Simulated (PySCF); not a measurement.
# Run report: C6H12FNSi, NMR shielding calculation

System: C6H12FNSi, SMILES C=CCN([SiH3])[C@@H]1C[C@@H]1F.
Method: GIAO B97-2/6-31G* NMR shielding, non-relativistic, gas phase (PySCF 2.14.0).

The geometry comes from this level: GFN1-xTB. Figures and captions count atoms from 1; the log counts them from 0 in places.

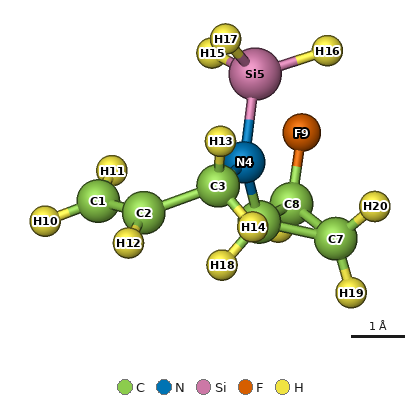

Figure 1. The input geometry (ball-and-stick view, seen at a tilt; atoms are numbered from 1 in the order of the input). Bond lengths as drawn: C–C 1.32 to 1.51 Å, C–F 1.38 Å, C–H 1.08 to 1.10 Å, C–N 1.44 to 1.47 Å, H–Si 1.45 to 1.46 Å and N–Si 1.75 Å.

Input
```
{"job": {"xc": "B97-2", "basis": "6-31G*", "kind": "nmr", "pop": false}, "charge": 0, "multiplicity": 1}
C      2.269145    -0.582477     1.255044
C      2.321436    -0.503642    -0.064368
C      1.293502     0.168070    -0.937830
N      0.011475     0.396882    -0.254184
Si    -0.550153     1.961006     0.307751
C     -0.711612    -0.841612    -0.114872
C     -1.934097    -1.037571    -0.982721
C     -2.067469    -0.697995     0.463190
F     -2.370727     0.619491     0.725283
H      3.046928    -1.064918     1.830971
H      1.449323    -0.165910     1.826937
H      3.163005    -0.921979    -0.610783
H      1.693194     1.134321    -1.267980
H      1.128190    -0.439368    -1.837138
H     -0.740626     2.032628     1.738800
H     -1.628994     2.537014    -0.463284
H      0.623092     2.779198     0.019692
H     -0.113205    -1.711805     0.144618
H     -2.208624    -2.038831    -1.290633
H     -2.168683    -0.256810    -1.694667
H     -2.514022    -1.348748     1.205703
```

The first line tells a small driver script what to run in PySCF; the rest is the geometry in Å.

Run as:
```bash
OMP_NUM_THREADS=1 python <driver script> task.json out
```

What the program printed
```
coarse grid: 17728 points
cycle   1  E = -679.7228308380  dE =  1.164e+00  |g| = 5.613e-01  |ddm| = 4.178e+00
cycle   2  E = -679.6925564336  dE =  3.027e-02  |g| = 7.056e-01  |ddm| = 1.142e+00
cycle   3  E = -679.7906243194  dE = -9.807e-02  |g| = 8.828e-02  |ddm| = 6.775e-01
cycle   4  E = -679.7920452266  dE = -1.421e-03  |g| = 3.188e-02  |ddm| = 1.004e-01
cycle   5  E = -679.7922830907  dE = -2.379e-04  |g| = 7.321e-03  |ddm| = 3.610e-02
cycle   6  E = -679.7922932212  dE = -1.013e-05  |g| = 3.245e-03  |ddm| = 9.117e-03
cycle   7  E = -679.7922956120  dE = -2.391e-06  |g| = 6.173e-04  |ddm| = 3.277e-03
final grid: 166240 points
cycle   8  E = -679.7171625913  dE = -5.038e-05  |g| = 3.882e-03  |ddm| = 2.868e-02
cycle   9  E = -679.7171622853  dE =  3.060e-07  |g| = 4.231e-03  |ddm| = 8.084e-03
cycle  10  E = -679.7171664324  dE = -4.147e-06  |g| = 5.098e-04  |ddm| = 4.123e-03
cycle  11  E = -679.7171664820  dE = -4.960e-08  |g| = 2.529e-04  |ddm| = 6.790e-04
cycle  12  E = -679.7171664980  dE = -1.595e-08  |g| = 5.191e-05  |ddm| = 2.585e-04
cycle  13  E = -679.7171664985  dE = -5.527e-10  |g| = 2.075e-05  |ddm| = 6.225e-05
```

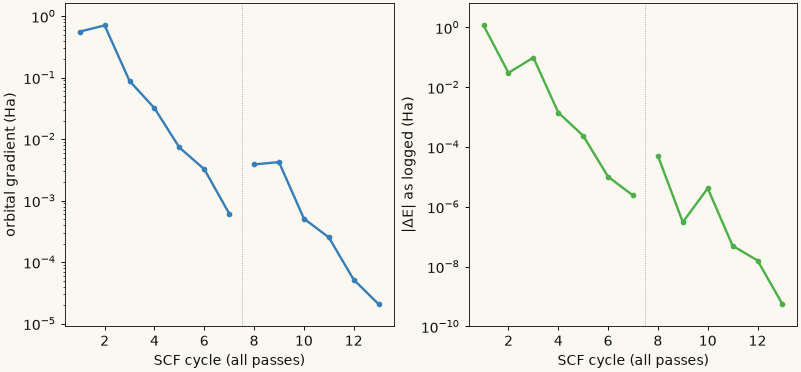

Figure 2. Convergence of the self-consistent field: orbital gradient and size of the energy change against the SCF cycle. The dotted line marks the change from a coarse to the final integration grid. The first 7 cycles use a coarse grid, the final grid takes over at cycle 8, and the field converges after 13 cycles in all.

```
converged SCF energy = -679.7171664985

GIAO shielding tensors (ppm)
atom      isotropic    diamagn.    paramagn.     s11        s22        s33       span
  0 C       87.554     258.209    -170.654    -12.624     91.746    183.541    196.164
  1 C       67.016     252.363    -185.347    -35.508     75.301    161.255    196.763
  2 C      140.293     244.891    -104.598    124.977    127.129    168.772     43.795
  3 N      243.328     321.930     -78.602    204.479    226.339    299.167     94.689
  4 Si     453.141     882.657    -429.516    414.732    418.148    526.542    111.810
  5 C      161.121     245.724     -84.603    130.818    143.262    209.283     78.464
  6 C      178.666     259.021     -80.355    155.533    168.429    212.037     56.505
  7 C      125.248     251.563    -126.315     74.816     99.274    201.653    126.838
  8 F      403.817     476.307     -72.489    359.171    404.341    447.941     88.770
  9 H       27.134      28.531      -1.397     24.989     26.342     30.073      5.084
 10 H       26.811      34.513      -7.701     24.043     25.156     31.234      7.191
 11 H       26.513      28.486      -1.973     24.693     26.916     27.930      3.237
 12 H       28.732      30.974      -2.242     24.139     27.958     34.098      9.959
 13 H       28.853      30.995      -2.143     23.547     28.349     34.662     11.114
 14 H       27.684      31.928      -4.243     24.155     25.307     33.591      9.436
 15 H       27.957      31.595      -3.638     23.938     26.006     33.926      9.989
 16 H       28.309      32.209      -3.900     24.379     27.186     33.363      8.984
 17 H       29.919      32.074      -2.155     23.120     30.224     36.414     13.294
 18 H       31.791      30.679       1.112     26.783     27.124     41.466     14.683
 19 H       31.604      32.032      -0.428     26.761     30.552     37.500     10.739
 20 H       27.602      30.261      -2.659     22.668     26.581     33.558     10.890
```

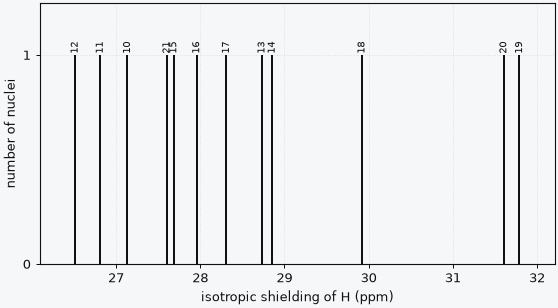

Figure 3. Isotropic shieldings of the hydrogen nuclei in this fixed geometry, labelled by atom number; shielding grows to the right, so chemical shift grows to the left. The least shielded is H12 (26.5 ppm), the most shielded H19 (31.8 ppm).

Results in brief

| quantity | value |
| --- | --- |
| outcome | converged |
| total energy | −679.717166 hartree |
| HOMO | −5.69 eV |
| LUMO | 0.76 eV |
| dipole moment | 2.66 D |
| isotropic shielding, C | 67.0 to 178.7 ppm |
| isotropic shielding, N | 243.3 ppm |
| isotropic shielding, Si | 453.1 ppm |
| isotropic shielding, F | 403.8 ppm |
| isotropic shielding, H | 26.5 to 31.8 ppm |
| hardware | 1 CPU thread, shared host |
| wall time | 19 s |
| peak memory | 0.83 GiB |

Hardware: one thread of Arm Neoverse V2. The machine was shared with other jobs.
